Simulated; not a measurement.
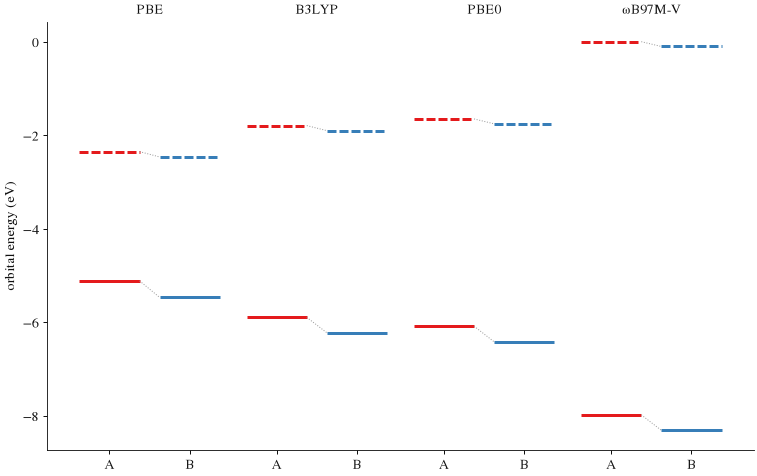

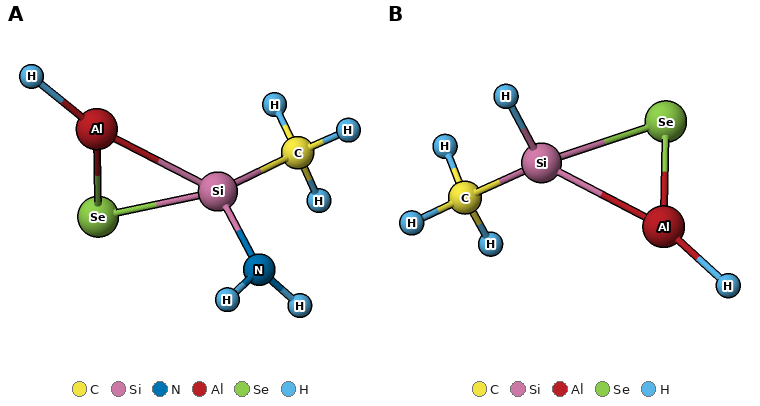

One change: A, CH₆AlNSeSi (SMILES C[Si@@]1(N)[AlH][Se]1), becomes B, CH₅AlSeSi (SMILES C[Si@H]1[AlH][Se]1). NH₂ on Si is replaced by H. HOMO (solid) and LUMO (dashed) computed in def2-TZVPP at PBE0-D4/def2-TZVP geometries, both minima by their frequencies, gas phase. Empty levels above zero depend strongly on the basis.

Q: What does the change do to HOMO and LUMO?

A: PBE: the HOMO falls by 0.35 eV, the LUMO falls by 0.11 eV, and the separation goes from 2.76 to 3.00 eV. B3LYP: the HOMO falls by 0.33 eV, the LUMO falls by 0.11 eV, and the separation goes from 4.10 to 4.32 eV. PBE0: the HOMO falls by 0.33 eV, the LUMO falls by 0.10 eV, and the separation goes from 4.43 to 4.66 eV. ωB97M-V: the HOMO falls by 0.33 eV, the LUMO falls by 0.10 eV, and the separation goes from 7.98 to 8.21 eV.

Q: Do the functionals agree on the effect?

A: They agree on the direction for both levels; the HOMO shift lies between −0.35 and −0.33 eV and the LUMO shift between −0.11 and −0.10 eV, while the separations themselves differ by up to 5.2 eV between functionals.
